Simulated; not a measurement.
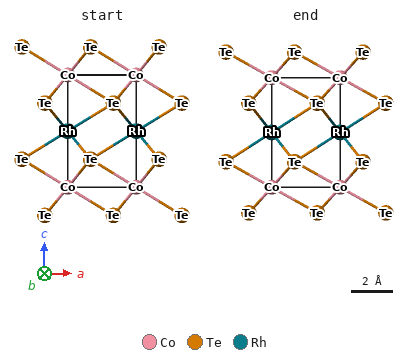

The structure of a crystal of CoTe$_{2}$Rh (a generated structure, set up in P-3m1) (coarse preliminary run) before (left) and after (right) a relaxation, at one scale.

Style: ball-and-stick. Shown: the cell of the calculation, along the b axis.

Level of theory: DFT LDA, scalar-relativistic, plane waves, PAW. Settings: plane-wave cutoff 420 eV; k-point mesh 6 × 6 × 4; occupations gaussian; smearing width 0.1 eV; no spin polarisation; cell and atoms relaxed; force threshold 0.05 eV/Å; at most 80 steps.

Question: What changed between the two?

Answer: The largest moves relative to the cell, 0.090 Å, are those of Te atoms. Co and Rh stay in place. The volume changes by −2.6 %, with a = b 3.896 → 3.892 Å (−0.1 %), c 5.527 → 5.396 Å (−2.4 %). Near-neighbour distances that change, for instance: Co–Te 2.640 → 2.576 Å, Rh–Te 2.640 → 2.669 Å. Among the angles between lasting bonds that change: Te–Co–Te 84.9° → 81.8°, Te–Co–Te 95.1° → 98.2°, Co–Te–Co 95.1° → 98.2°. The space group stays P-3m1 (No. 164). Over 3 accepted moves (4 points after the start) the energy falls by 0.131 eV per cell of the calculation. The largest force component goes from 1.1 to 0.0066 eV/Å. Pressure: −2.18 GPa at the start and −0.11 GPa at the end. The SCF was repeated once at an unchanged geometry on a basis and grid sized afresh for the cell, which shifted the energy by 0.9 meV per cell of the calculation at most. The run took roughly 15 core-seconds on a shared host.
